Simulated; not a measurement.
# Vibrational modes of Mo₂N

A single layer of Mo₂N with a hexagonal cell, 2.7 Å from its lowest to its highest nuclei, a = 2.760 Å in the plane. The arrows show how the atoms move in three of the vibrations at the zone centre; half a period later all arrows turn round. Modes computed with LDA by linear response (a plane-wave cutoff of 420 eV and 18 × 18 × 1 k-points).

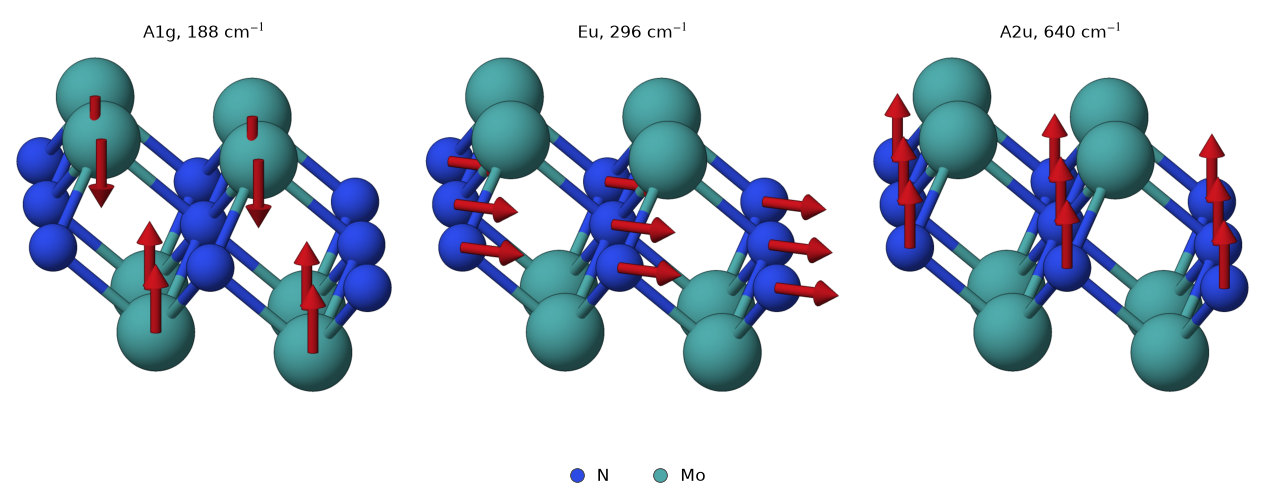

- The A1g mode at 188 cm⁻¹: the N atom stays at rest and the Mo atoms move.
- The Eu mode at 296 cm⁻¹ is twofold, so the motion can also point elsewhere; in it N has 93 % of the kinetic energy.
- The A2u mode at 640 cm⁻¹: N has 93 % of the kinetic energy.

Away from the zone centre this structure has imaginary frequencies with LDA, so it isn't stable at this level.

Cost of the run (DFPT phonons, LDA, Mo2N, 3 atoms, k-mesh 18×18×1, cutoff 420 eV): 72 s of wall time on 4 threads of Arm Neoverse V2, shared host.
